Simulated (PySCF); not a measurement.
## Electronic structure of C$_{2}$H$_{9}$NO$_{2}$Si$_{2}$ in real space

```xyz
16

C     2.0342    1.6019    0.1036
N     1.3361    0.6890    0.6091
C     1.4689   -0.6562    0.1803
Si   -0.1600   -1.1072   -0.7636
Si   -1.8405   -0.4315    0.6452
O    -3.1855   -0.3171   -0.2605
O    -1.5145    1.0520    1.2374
H     1.8667    2.6200    0.4229
H     2.8143    1.4352   -0.6457
H     2.3644   -0.8293   -0.4312
H     1.5252   -1.2864    1.0693
H    -0.0349   -0.4368   -2.0703
H    -0.0579   -2.5482   -1.0357
H    -2.1303   -1.2985    1.7988
H    -3.8958    0.2573    0.0134
H    -0.5979    1.2646    1.4241
```

Geometry: GFN2-xTB.

Theory: PBE0/def2-SVPD, SCF density, gas phase (PySCF).

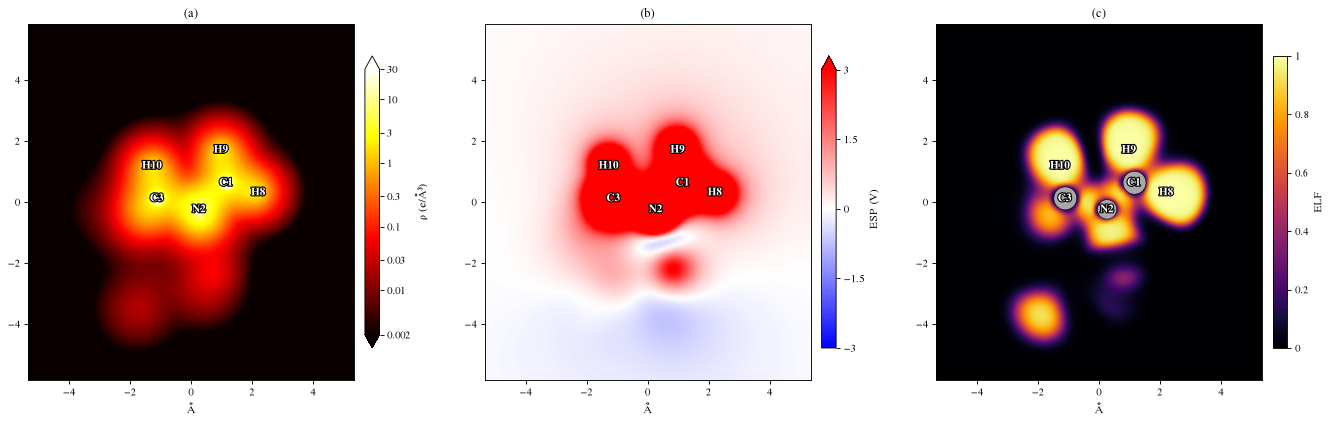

Figure 1. (a) total electron density; (b) electrostatic potential; (c) electron localisation function on the plane of atoms H8, C1 and H9. Grey discs cover the atomic cores in the ELF map.

Interpret the plot.

Answer. The plane passes through C, N and H nuclei. C–N (1.26 Å): the density is about 2.9 e/Å³ at the midpoint; the ELF peaks at about 0.90 between the atoms (a multiple bond). C–N (1.42 Å): ρ is about 2.1 e/Å³ halfway; the ELF peaks at about 0.95 between the atoms; a shared electron pair. C–H (1.08 Å): the density is about 2 e/Å³ at the midpoint; the ELF climbs to about 1 towards the hydrogen, as it does in any bond to H: an ordinary covalent bond to hydrogen. In this plane, outside the dense part of the molecule, the potential is most negative (−0.7 V) near O7, which lies off the plane.

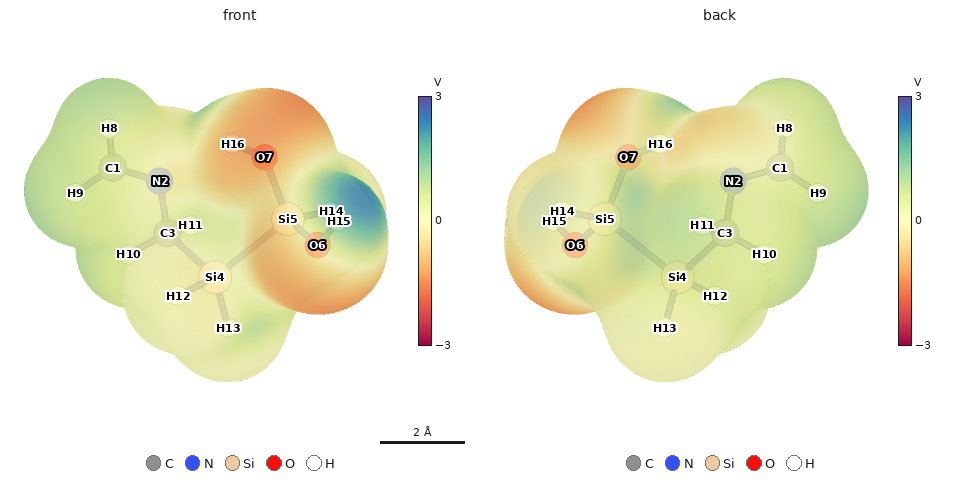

Figure 2. The molecular electrostatic potential painted on the density surface at 0.002 e/bohr³, seen from the front and from behind; the colour scale runs from red (negative) to blue (positive).

Describe the electrostatic potential map.

Answer. The most negative region (about −1.4 V) lies over O7, the most positive (about +2.3 V) over H15. O7 is a likely acceptor of a hydrogen bond.

The TDDFT PBE0/def2-SVPD run behind this (16 atoms in its input) took 41 s of wall time on one thread of Arm Neoverse V2, with a peak memory of 1 GiB. The host was shared with other jobs.
